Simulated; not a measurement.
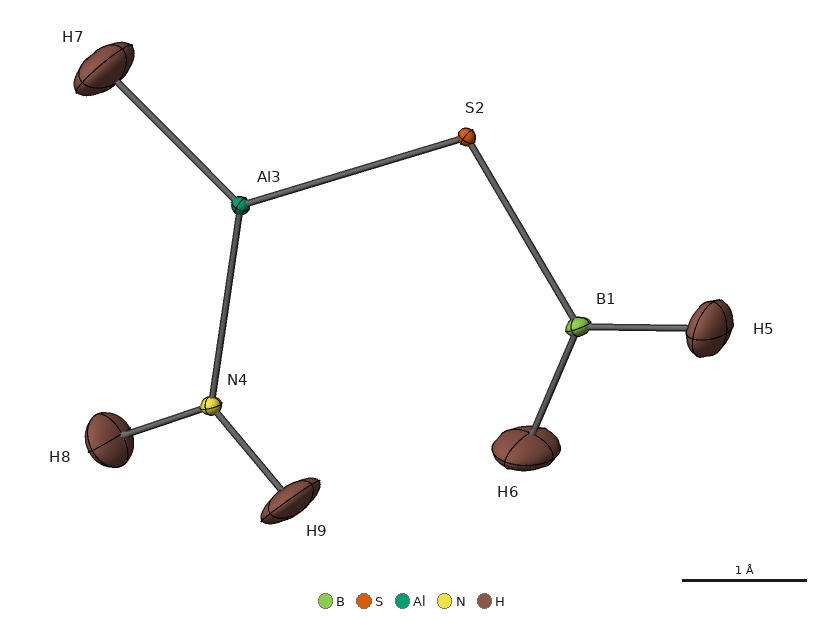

Displacement ellipsoids at the 50 % level, from the internal vibrations of the free molecule (harmonic, no overall translation or rotation; no half-axis is drawn under 0.075 Å). Vibrations computed with RKS PBE0-D4/def2-TZVP. Temperature: 0 K (zero-point motion alone).

List U_eq and the three principal root-mean-square amplitudes for each kind of atom.

```json
{"atom": "B1", "U_eq (Å²)": "0.0041", "rms amplitudes (Å)": "0.038, 0.069, 0.077"}
{"atom": "S2", "U_eq (Å²)": "0.0012", "rms amplitudes (Å)": "0.020, 0.032, 0.048"}
{"atom": "Al3", "U_eq (Å²)": "0.0016", "rms amplitudes (Å)": "0.024, 0.037, 0.052"}
{"atom": "N4", "U_eq (Å²)": "0.0029", "rms amplitudes (Å)": "0.031, 0.056, 0.067"}
{"atom": "H5", "U_eq (Å²)": "0.0240", "rms amplitudes (Å)": "0.097, 0.150, 0.200"}
{"atom": "H6", "U_eq (Å²)": "0.0327", "rms amplitudes (Å)": "0.091, 0.158, 0.254"}
{"atom": "H7", "U_eq (Å²)": "0.0341", "rms amplitudes (Å)": "0.097, 0.162, 0.258"}
{"atom": "H8", "U_eq (Å²)": "0.0235", "rms amplitudes (Å)": "0.084, 0.149, 0.203"}
{"atom": "H9", "U_eq (Å²)": "0.0300", "rms amplitudes (Å)": "0.075, 0.162, 0.241"}
```

Timing: the PBE0-D4/def2-TZVP vibrational analysis behind this (9 atoms in its input) needed 2 min on 2 threads of Arm Neoverse V2. Launch command: `dft run in.yaml --threads 2 --pin off --events-out ev --progress --plain --max-ram 4352MiB`. The host was shared, and the program was a development build.
